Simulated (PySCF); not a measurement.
## O⁺: atomic calculation

O⁺, configuration 1s2 2s1 2p3 3s1, multiplicity 6. Computed at this level: unrestricted HF, dyall-acv3z, non-relativistic, point nucleus (PySCF).

**Key numbers**

- outcome: converged
- total energy: −73.344462 hartree
- kinetic energy: 73.353435 hartree
- −E/T (1 by the virial theorem at the basis-set limit): 0.9999
- ⟨S²⟩: 8.750
- SCF iterations: 1
- hardware: 1 CPU thread, shared host
- CPU time: 0.95 s (integrals apart)

**Remarks**

This is not the ground configuration of the species.

**Input**
```python
from pyscf import gto, scf, dft, mp, cc
import basis_set_exchange as bse
mol = gto.M(atom="O 0 0 0", charge=1, spin=5, symmetry="D2h",
            basis=gto.basis.parse(bse.get_basis("dyall-acv3z", elements=["O"], fmt="nwchem", header=False)))
mf = scf.UHF(mol)
mf.irrep_nelec = {'Ag': (3, 1), 'B1u': (1, 0), 'B2u': (1, 0), 'B3u': (1, 0)}
mf.kernel()
```

The script is an equivalent of what the driver set up; the driver started from orbitals of its own, so the log can be shorter than this script's would be, and it computed the properties (radii, ⟨L²⟩, response) afterwards. It held the occupations shell by shell, which the script's counts by irreducible representation don't always enforce.

Launched within a batch (the task file carries these settings):
```bash
OMP_NUM_THREADS=1 python <driver script> TASK.json OUT
```

**The program's output (extracts)**
```
damping factor = 0
level_shift factor = 0
DIIS = <class 'pyscf.scf.diis.CDIIS'>
diis_start_cycle = 1
diis_space = 10
diis_damp = 0
SCF conv_tol = 1e-09
SCF conv_tol_grad = None
number electrons alpha = 6  beta = 1
cycle= 1 E= -73.344461606156  delta_E= -5.68e-13  |g|= 1.79e-07  |ddm|= 5.46e-06
converged SCF energy = -73.344461606156  <S^2> = 8.7500054  2S+1 = 6.0000018
```

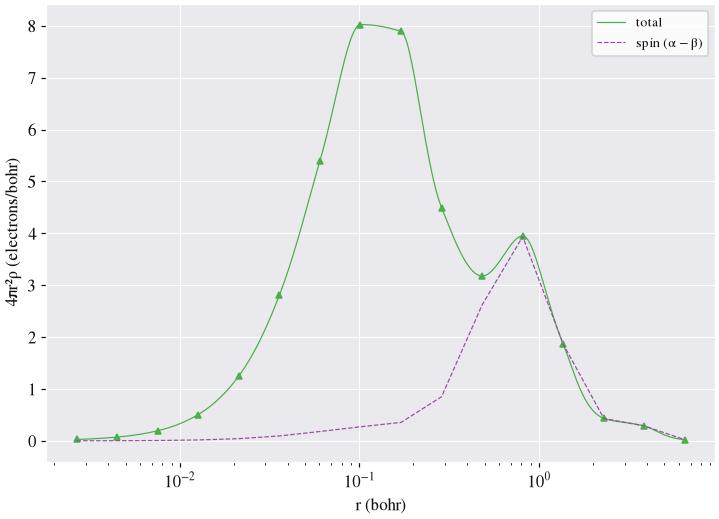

*Spherically averaged radial density 4πr²ρ of the mean field and its spin part; markers are the stored points, which are sparse, and the line is a monotone interpolation between them.*

The largest stored value is 8.03 electrons/bohr at r = 0.10 bohr. Root-mean-square radii of the shells: 1s 0.231, 2s 1.09, 2p 1.10, 3s 3.66 bohr.
